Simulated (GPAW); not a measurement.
# How all numerical settings together moves the magnetism of linear Cr chain, spacing 2.355 A

Wanted: the cheapest choice of all numerical settings together that holds the magnetic results of linear Cr chain, spacing 2.355 A.

Calculated with GPAW 26.7.0; LDA; plane waves with GPAW's PAW setups, scalar-relativistic.

### Step 1. The structure

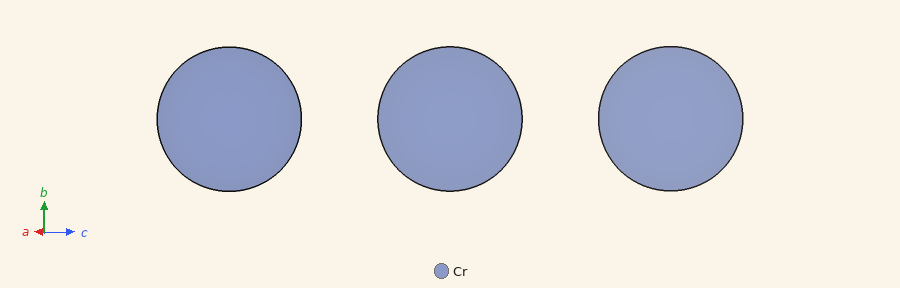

The starting structure, seen from the side, with the c axis across the page (chromium light blue). 1×1×2 cells are drawn. Some periodic images of atoms are drawn too.

The cell holds 1 atom: 1 Cr. Its edges and angles: a = 12.000 Å, b = 12.000 Å, c = 2.355 Å, α = 90.0°, β = 90.0°, γ = 90.0°. model lattice. Vacuum lies along a and b. The structure's axis is c.

### Step 2. Rung 1 (280 eV, mesh 1×1×6), start ferro +

Several settings change at once from rung to rung, from a quick look to a careful run; the headings and inputs name them.

Contents of order1.py:

```python
import json
import numpy as np
from ase import Atoms
from ase.parallel import paropen, parprint
from gpaw import GPAW

atoms = Atoms(['Cr'],
    cell=[[12.0, 0.0, 0.0],
         [0.0, 12.0, 0.0],
         [0.0, 0.0, 2.355]],
    scaled_positions=[[0.5, 0.5, 0.0]],
    pbc=True,
    magmoms=[2.5])
atoms.calc = GPAW(mode={'name': 'pw', 'ecut': 280},
    xc='LDA',
    kpts={'size': (1, 1, 6), 'gamma': True},
    occupations={'name': 'fermi-dirac', 'width': 0.2},
    convergence={'density': 1e-05, 'energy': 1e-05},
    maxiter=200,
    txt='order1.txt')
e = atoms.get_potential_energy(force_consistent=True)
res = {'free_energy': e, 'energy_sigma0': atoms.get_potential_energy(), 'fermi_energy': atoms.calc.get_fermi_level()}
res['moments'] = atoms.get_magnetic_moments().tolist()
res['total'] = atoms.get_magnetic_moment()
parprint('site moments (muB):', np.round(res['moments'], 3))
parprint(f"total moment: {res['total']:.3f} muB")
parprint(f'free energy: {e:.6f} eV')
atoms.calc.write('order1.gpw')
with paropen('results.json', 'w') as f:
    json.dump(res, f)
```

The run is started by

```sh
$ OMP_NUM_THREADS=1 python3 order1.py > order1.log
```

Numbers of over 12 decimals in the logs are rounded to 6 here.

The log of the run:

```text
site moments (muB): [3.35]
total moment: 4.341 muB
free energy: -5.732760 eV

--- order1.txt ---
Input parameters:
  mode=PW(ecut=280),
  convergence={'density': 1e-05, 'energy': 1e-05},
  kpts=MonkhorstPack(size=(1, 1, 6), gamma=True),
  maxiter=200,
  occupations=Occupations(name='fermi-dirac', width=0.2),
  xc=XC(name='LDA')

Diagonalizing LCAO Hamiltonian
Converting LCAO to pw mode
        .----------------------------.
       /|                            |
      / |                            |
     /  .----------------------------.
    /  /                            /
   /  /                            /
  /  /                            /
 *  /              Cr            /
 | /                            /
 |/                            /
 *----------------------------*

Atoms  # Å, Bohr magnetons
|   | symbol |        x |        y |        z |    initial magnetic moments |
|---|--------|----------|----------|----------|-----------------------------|
| 0 |     Cr | 6.000000 | 6.000000 | 0.000000 | ( 0.0000,  0.0000,  2.5000) |

Unit cell  # Å
| periodic |         x |         y |        z |   lengths |    angles |
|----------|-----------|-----------|----------|-----------|-----------|
|      yes | 12.000000 |  0.000000 | 0.000000 | 12.000000 | 90.000000 |
|      yes |  0.000000 | 12.000000 | 0.000000 | 12.000000 | 90.000000 |
|      yes |  0.000000 |  0.000000 | 2.355000 |  2.355000 | 90.000000 |

Number of symmetries: 16

BZ-sampling:
  Number of BZ points: 6
  Number of IBZ points: 4

  Monkhorst-Pack size: [1, 1, 6]
  Monkhorst-Pack shift: [0.0, 0.0, 0.083333]

Plane wave coefficients: 3654
Cutoff: 280.0 eV

Spin-components: 2 (collinear spins)
Bands:           9
Projectors:      6
Spin-degeneracy: 1
Datatype:        complex128

Parallelization:
  kpt:    1
  domain: 1
  band:   1

Density:
  Valence electrons: 6.0
  Components: 2
  Grid points: [48 48 10]
  Charge: 0.0  # |e|

Potential:
  Grid points: [48 48 10]

[... setups left out ...]
Reference energy: -28526.683362  # eV

eigensolver:
  PPCG
  Converge bands: occupied
  niter=2

density mixing:
  MSR1-Mixer
  Pratt-step length: 0.05
  Maximum mixing coefficient: 0.75
  Old densities: 10
  SVD Regularization: 0.005
  Good broyden scale: 1.0
  Trust region scale: 1.0
  Backstep threshold: 4.0
  History deletion threshold: 6.0
  Fourier metric: weight=20.0, sigma=0.015

occupation numbers:
  Fermi-Dirac:
    width: 0.2000  # eV

poisson solver:
  ecut: 2240.0  # eV

xc functional:
  name: None

convergence criteria:
- Maximum integral of absolute [dens]ity change: 1e-05 electrons / valence electron
- Maximum [total energy] change in last 3 cyles: 1e-05 eV / valence electron
- Maximum integral of absolute [eigenst]ate change: 4e-08 eV^2 / valence electron
maximum number of iterations: 200

SCF iterations
|iter     |      energy | eigst |  dens |  magmom |
|---------|-------------|-------|-------|---------|
|iter:   1|       0s |   -7.046926 | +0.67 |       |  +2.4965|
|iter:   2|       0s |   -6.368267 | -1.04 | -0.24 |  +2.5319|
|iter:   3|       0s |   -5.355761 | -0.01 | -0.32 |  +2.8998|
|iter:   4|       1s |   -5.442467 | -1.25 | -0.87 |  +3.0648|
|iter:   5|       1s |   -5.533629 | -1.58 | -0.95 |  +3.4916|
|iter:   6|       1s |   -5.564253 | -2.05 | -1.18 |  +3.7801|
|iter:   7|       1s |   -5.591114 | -2.24 | -1.38 |  +4.1711|
|iter:   8|       2s |   -5.595520 | -2.70 | -1.55 |  +4.2086|
|iter:   9|       2s |   -5.602110 | -3.36 | -2.06 |  +4.3565|
|iter:  10|       2s |   -5.601890 | -4.03 | -2.48 |  +4.3441|
|iter:  11|       3s |   -5.601932 | -4.53 | -3.17 |  +4.3440|
|iter:  12|       3s |   -5.601840 | -4.91 | -3.44 |  +4.3409|
|iter:  13|       3s |   -5.601828 | -5.30 | -3.88 |  +4.3406|
|iter:  14|       4s |   -5.601856c| -5.60 | -4.06 |  +4.3414|
|iter:  15|       4s |   -5.601844c| -5.85 | -4.28 |  +4.3411|
|iter:  16|       4s |   -5.601844c| -5.94 | -4.59 |  +4.3411|
|iter:  17|       5s |   -5.601847c| -6.33 | -4.74 |  +4.3411|
|iter:  18|       5s |   -5.601846c| -6.58 | -4.81 |  +4.3411|
|iter:  19|       5s |   -5.601848c| -6.90 | -4.75 |  +4.3411|
|iter:  20|       6s |   -5.601848c| -7.19 | -4.86 |  +4.3411|
|iter:  21|       6s |   -5.601850c| -7.30 | -5.07c|  +4.3412|
|iter:  22|       6s |   -5.601850c| -7.40c| -5.37c|  +4.3412|

Converged in 22 steps
Energy contributions relative to reference atoms: (reference = -28526.683362)

Energy contributions:
  Kinetic:           6.340604
  Coulomb:          -6.982411
  Zero:              0.174717
  External:          0.000000
  Xc:               -5.003850
  Entropy:          -0.261820
  Spinorbit:         0.000000
  ----------------------------
  Free energy:      -5.732760
  Extrapolated:     -5.601850

dipole moment: (0.000066, 0.000066, -5.631666)  # |e|*Ang

Total magnetic moment: (0.000000, 0.000000, 4.341161)

Local magnetic moments
|        x |        y |        z |
|----------|----------|----------|
| 0.000000 | 0.000000 | 3.350210 |  # Cr   0

Fermi level: -3.423
Eigenvalues  # (at kpt = [0.000, 0.000, 0.000])
| band index |      eig [eV] | occ [0-1] |      eig [eV] | occ [0-1] |
|------------|---------------|-----------|---------------|-----------|
|          0 |        -7.711 |     1.000 |        -5.706 |     1.000 |
|          1 |        -5.565 |     1.000 |        -3.347 |     0.406 |
|          2 |        -4.849 |     0.999 |        -1.902 |     0.000 |
|          3 |        -4.849 |     0.999 |        -1.901 |     0.000 |
|          4 |        -2.856 |     0.055 |        -1.507 |     0.000 |
|          5 |        -2.856 |     0.055 |        -1.507 |     0.000 |
|          6 |        -2.525 |     0.011 |         0.227 |     0.000 |
|          7 |        -2.525 |     0.011 |         0.227 |     0.000 |
|          8 |         0.179 |     0.000 |         0.322 |     0.000 |

No gap
No difference between direct/indirect transitions
```

It took 8.1 s on 1 MPI rank of Arm Neoverse V2, shared host; peak memory 0.17 GiB.

Spin moment in the augmentation sphere by atom:

| atom | spin moment in the augmentation sphere (μB) |
| --- | --- |
| Cr1 | 3.35 |

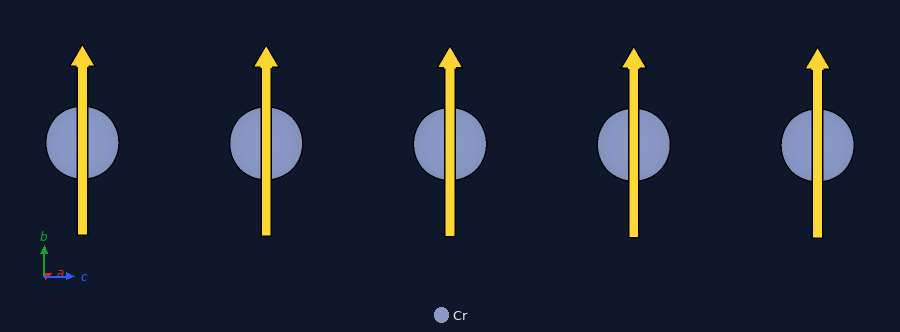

Spin moment in the augmentation sphere as arrows, the longest 3.35 μB. Up and down stand for the sign. Arrows give size and sign along the axis of quantisation, drawn up and down the page. 1×1×4 cells are drawn. Some periodic images of atoms are drawn too.

This step gave:

| Quantity | Value |
| --- | --- |
| magnetization | 4.341 μB |
| final state | ferromagnetic |

After 22 cycles the largest moment stands at 3.35 μB.

### Step 3. Rung 1 (280 eV, mesh 1×1×3), start antiferro q=(0,0,1/2) +-

The second start gives the energy difference between the two end states, the quantity that is followed up the ladder. Its q is in fractions of the reciprocal vectors of the first run's cell.

order2.py is the script of step 2 with these lines changed:

```diff
@@ -6,12 +6,13 @@
 
-atoms = Atoms(['Cr'],
+atoms = Atoms(['Cr', 'Cr'],
     cell=[[12.0, 0.0, 0.0],
          [0.0, 12.0, 0.0],
-         [0.0, 0.0, 2.355]],
-    scaled_positions=[[0.5, 0.5, 0.0]],
+         [0.0, 0.0, 4.71]],
+    scaled_positions=[[0.5, 0.5, 0.0],
+         [0.5, 0.5, 0.5]],
     pbc=True,
-    magmoms=[2.5])
+    magmoms=[2.5, -2.5])
 atoms.calc = GPAW(mode={'name': 'pw', 'ecut': 280},
     xc='LDA',
-    kpts={'size': (1, 1, 6), 'gamma': True},
+    kpts={'size': (1, 1, 3), 'gamma': True},
     occupations={'name': 'fermi-dirac', 'width': 0.2},
@@ -19,3 +20,3 @@
     maxiter=200,
-    txt='order1.txt')
+    txt='order2.txt')
 e = atoms.get_potential_energy(force_consistent=True)
@@ -27,3 +28,3 @@
 parprint(f'free energy: {e:.6f} eV')
-atoms.calc.write('order1.gpw')
+atoms.calc.write('order2.gpw')
 with paropen('results.json', 'w') as f:
```

The run is started by

```sh
$ OMP_NUM_THREADS=1 python3 order2.py > order2.log
```

The log of the run:

```text
site moments (muB): [ 3.454 -3.454]
total moment: 0.000 muB
free energy: -12.797165 eV

--- order2.txt ---
Input parameters:
  mode=PW(ecut=280),
  convergence={'density': 1e-05, 'energy': 1e-05},
  kpts=MonkhorstPack(size=(1, 1, 3), gamma=True),
  maxiter=200,
  occupations=Occupations(name='fermi-dirac', width=0.2),
  xc=XC(name='LDA')

Diagonalizing LCAO Hamiltonian
Converting LCAO to pw mode
        .----------------------------.
       /|                            |
      / |                            |
     /  |                            |
    /   |                            |
   /    |                            |
  /     .----------------------------.
 *     /           Cr               /
 |    /                            /
 |   /                            /
 |  /              Cr            /
 | /                            /
 |/                            /
 *----------------------------*

Atoms  # Å, Bohr magnetons
|   | symbol |        x |        y |        z |    initial magnetic moments |
|---|--------|----------|----------|----------|-----------------------------|
| 0 |     Cr | 6.000000 | 6.000000 | 0.000000 | ( 0.0000,  0.0000,  2.5000) |
| 1 |     Cr | 6.000000 | 6.000000 | 2.355000 | ( 0.0000,  0.0000, -2.5000) |

Number of symmetries: 16

BZ-sampling:
  Number of BZ points: 3
  Number of IBZ points: 2

  Monkhorst-Pack size: [1, 1, 3]
  Monkhorst-Pack shift: [0, 0, 0]

Plane wave coefficients: 7273
Cutoff: 280.0 eV

Spin-components: 2 (collinear spins)
Bands:           12
Projectors:      12
Spin-degeneracy: 1
Datatype:        complex128

Parallelization:
  kpt:    1
  domain: 1
[...]
|iter:  28|      13s |  -12.735178c| -7.22 | -5.49c|  +0.0000|
|iter:  29|      13s |  -12.735178c| -7.34 | -5.27c|  +0.0000|
|iter:  30|      13s |  -12.735178c| -7.55c| -5.73c|  +0.0000|

Converged in 30 steps
Energy contributions relative to reference atoms: (reference = -57053.366723)

Energy contributions:
  Kinetic:          10.027346
  Coulomb:         -11.816531
  Zero:              0.351334
  External:          0.000000
  Xc:              -11.235341
  Entropy:          -0.123974
  Spinorbit:         0.000000
  ----------------------------
  Free energy:     -12.797165
  Extrapolated:    -12.735178

dipole moment: (0.000133, 0.000133, -11.199845)  # |e|*Ang

Total magnetic moment: (0.000000, 0.000000, 0.000000)

Local magnetic moments
|        x |        y |         z |
|----------|----------|-----------|
| 0.000000 | 0.000000 |  3.453972 |  # Cr   0
| 0.000000 | 0.000000 | -3.453980 |  # Cr   1

Fermi level: -3.226
Eigenvalues  # (at kpt = [0.000, 0.000, 0.000])
| band index |      eig [eV] | occ [0-1] |      eig [eV] | occ [0-1] |
|------------|---------------|-----------|---------------|-----------|
|          0 |        -6.537 |     1.000 |        -6.537 |     1.000 |
|          1 |        -4.911 |     1.000 |        -4.911 |     1.000 |
|          2 |        -4.911 |     1.000 |        -4.911 |     1.000 |
|          3 |        -4.674 |     0.999 |        -4.674 |     0.999 |
|          4 |        -4.141 |     0.990 |        -4.141 |     0.990 |
[...]
|          8 |        -0.937 |     0.000 |        -0.937 |     0.000 |
|          9 |        -0.934 |     0.000 |        -0.934 |     0.000 |
|         10 |        -0.382 |     0.000 |        -0.382 |     0.000 |
|         11 |        -0.382 |     0.000 |        -0.382 |     0.000 |

Gap: 1.606 eV
Transition (v -> c):
  (s=1, k=1, n=5, [0.00, 0.00, 0.33]) -> (s=0, k=1, n=6, [0.00, 0.00, 0.33])
No difference between direct/indirect transitions
```

It took 15 s on 1 MPI rank; peak memory 0.23 GiB.

Spin moment in the augmentation sphere by atom:

```csv
atom,spin moment in the augmentation sphere (μB)
Cr1,3.45
Cr2,-3.45
```

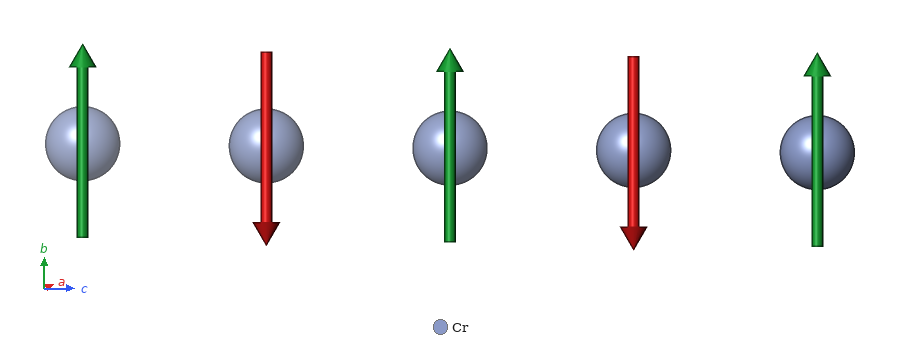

Spin moment in the augmentation sphere as arrows, the longest 3.45 μB. Up and down stand for the sign. Arrows give size and sign along the axis of quantisation, drawn up and down the page. The two directions have two colours. 1×1×2 cells are drawn. Some periodic images of atoms are drawn too.

Numbers from this step:

| Item | Value |
| --- | --- |
| magnetization | 0 μB |
| final state | antiferromagnetic |

This start lies -665.8 meV a seeded atom from the first; its largest moment is 3.45 μB.

### Step 4. Rung 2 (380 eV, mesh 1×1×8), start ferro +

order1.py is the script of step 2 with these lines changed:

```diff
@@ -13,6 +13,6 @@
     magmoms=[2.5])
-atoms.calc = GPAW(mode={'name': 'pw', 'ecut': 280},
+atoms.calc = GPAW(mode={'name': 'pw', 'ecut': 380},
     xc='LDA',
-    kpts={'size': (1, 1, 6), 'gamma': True},
-    occupations={'name': 'fermi-dirac', 'width': 0.2},
+    kpts={'size': (1, 1, 8), 'gamma': True},
+    occupations={'name': 'fermi-dirac', 'width': 0.15},
     convergence={'density': 1e-05, 'energy': 1e-05},
```

The run is started by

```sh
$ OMP_NUM_THREADS=1 python3 order1.py > order1.log
```

The log of the run:

```text
site moments (muB): [3.51]
total moment: 4.541 muB
free energy: -5.789550 eV

--- order1.txt ---
Input parameters:
  mode=PW(ecut=380),
  convergence={'density': 1e-05, 'energy': 1e-05},
  kpts=MonkhorstPack(size=(1, 1, 8), gamma=True),
  maxiter=200,
  occupations=Occupations(name='fermi-dirac', width=0.15),
  xc=XC(name='LDA')

Diagonalizing LCAO Hamiltonian
Converting LCAO to pw mode
[...]
|          3 |        -4.829 |     1.000 |        -1.788 |     0.000 |
|          4 |        -2.885 |     0.041 |        -1.480 |     0.000 |
|          5 |        -2.885 |     0.041 |        -1.480 |     0.000 |
|          6 |        -2.548 |     0.005 |         0.340 |     0.000 |
|          7 |        -2.548 |     0.005 |         0.358 |     0.000 |
|          8 |         0.180 |     0.000 |         0.358 |     0.000 |

No gap
No difference between direct/indirect transitions


[key lines of the parts left out:]
Free energy:      -5.789550
Converged in 24 steps
dipole moment: (0.000066, 0.000066, -5.620867)  # |e|*Ang
Fermi level: -3.356
```

Wall time 17 s (1 MPI rank); peak memory 0.21 GiB.

Numbers from this step:

```yaml
magnetization: 4.541 μB
final_state: ferromagnetic
largest_moment: 3.510 μB
```

The largest moment moves by +0.16 μB from rung 1, at 2.1 times its CPU time.

### Step 5. Rung 2 (380 eV, mesh 1×1×4), start antiferro q=(0,0,1/2) +-

order2.py is the script of step 3 with these lines changed:

```diff
@@ -14,6 +14,6 @@
     magmoms=[2.5, -2.5])
-atoms.calc = GPAW(mode={'name': 'pw', 'ecut': 280},
+atoms.calc = GPAW(mode={'name': 'pw', 'ecut': 380},
     xc='LDA',
-    kpts={'size': (1, 1, 3), 'gamma': True},
-    occupations={'name': 'fermi-dirac', 'width': 0.2},
+    kpts={'size': (1, 1, 4), 'gamma': True},
+    occupations={'name': 'fermi-dirac', 'width': 0.15},
     convergence={'density': 1e-05, 'energy': 1e-05},
```

The run is started by

```sh
$ OMP_NUM_THREADS=1 python3 order2.py > order2.log
```

The log of the run:

```text
site moments (muB): [ 3.493 -3.493]
total moment: 0.000 muB
free energy: -12.876900 eV

--- order2.txt ---
Input parameters:
  mode=PW(ecut=380),
  convergence={'density': 1e-05, 'energy': 1e-05},
  kpts=MonkhorstPack(size=(1, 1, 4), gamma=True),
  maxiter=200,
  occupations=Occupations(name='fermi-dirac', width=0.15),
  xc=XC(name='LDA')

Diagonalizing LCAO Hamiltonian
Converting LCAO to pw mode
[...]
|          8 |        -1.048 |     0.000 |        -1.048 |     0.000 |
|          9 |        -1.045 |     0.000 |        -1.045 |     0.000 |
|         10 |        -0.476 |     0.000 |        -0.476 |     0.000 |
|         11 |        -0.476 |     0.000 |        -0.476 |     0.000 |

Gap: 0.543 eV
Transition (v -> c):
  (s=1, k=2, n=5, [0.00, 0.00, 0.50]) -> (s=1, k=2, n=6, [0.00, 0.00, 0.50])
No difference between direct/indirect transitions


[key lines of the parts left out:]
Free energy:     -12.876900
Converged in 32 steps
dipole moment: (0.000133, 0.000133, -11.222680)  # |e|*Ang
Fermi level: -3.743
```

Elapsed: 40 s, on 1 MPI rank; peak memory 0.31 GiB.

This step gave:

| Item | Value |
| --- | --- |
| magnetization | 0 μB |
| final state | antiferromagnetic |
| largest moment | 3.493 μB |

This start lies -648.9 meV a seeded atom from the first, a change of +16.9 meV since rung 1; its largest moment is 3.49 μB.

### Step 6. Rung 3 (500 eV, mesh 1×1×10), start ferro +

order1.py is the script of step 4 with these lines changed:

```diff
@@ -13,6 +13,6 @@
     magmoms=[2.5])
-atoms.calc = GPAW(mode={'name': 'pw', 'ecut': 380},
+atoms.calc = GPAW(mode={'name': 'pw', 'ecut': 500},
     xc='LDA',
-    kpts={'size': (1, 1, 8), 'gamma': True},
-    occupations={'name': 'fermi-dirac', 'width': 0.15},
+    kpts={'size': (1, 1, 10), 'gamma': True},
+    occupations={'name': 'fermi-dirac', 'width': 0.1},
     convergence={'density': 1e-05, 'energy': 1e-05},
```

The run is started by

```sh
$ OMP_NUM_THREADS=1 python3 order1.py > order1.log
```

The log of the run:

```text
site moments (muB): [3.769]
total moment: 4.893 muB
free energy: -5.824306 eV

--- order1.txt ---
Input parameters:
  mode=PW(ecut=500),
  convergence={'density': 1e-05, 'energy': 1e-05},
  kpts=MonkhorstPack(size=(1, 1, 10), gamma=True),
  maxiter=200,
  occupations=Occupations(name='fermi-dirac', width=0.1),
  xc=XC(name='LDA')

Diagonalizing LCAO Hamiltonian
Converting LCAO to pw mode
[...]
|          3 |        -4.926 |     1.000 |        -1.712 |     0.000 |
|          4 |        -3.052 |     0.031 |        -1.424 |     0.000 |
|          5 |        -3.052 |     0.031 |        -1.424 |     0.000 |
|          6 |        -2.585 |     0.000 |         0.362 |     0.000 |
|          7 |        -2.585 |     0.000 |         0.498 |     0.000 |
|          8 |         0.186 |     0.000 |         0.498 |     0.000 |

No gap
No difference between direct/indirect transitions


[key lines of the parts left out:]
Free energy:      -5.824306
Converged in 32 steps
dipole moment: (0.000066, 0.000066, -5.623661)  # |e|*Ang
Fermi level: -3.396
```

The job ended after 37 s (1 MPI rank; peak memory 0.28 GiB).

Read from the output:

* magnetization: 4.893 μB
* final state: ferromagnetic
* largest moment: 3.769 μB

The largest moment moves by +0.26 μB from rung 2, at 2.2 times its CPU time.

(Continued in part 2 of 2.)

[Logs and program files are shortened in this print: banners, set-up blocks, solver, clock and traceback lines can be left out without a mark of their own.]

[Logs are printed without paths, hosts, clocks, repeated set-up lines and the standing remarks that a program may print on its own settings, such as how far it seeks lower states.]

[Hosts, paths, dates, database ids (printed as entryN), source tags and the programs' standing remarks are cut or masked in the printed files.]

[Where a cell is said to come from a database of computed structures, the database is the Materials Project.]
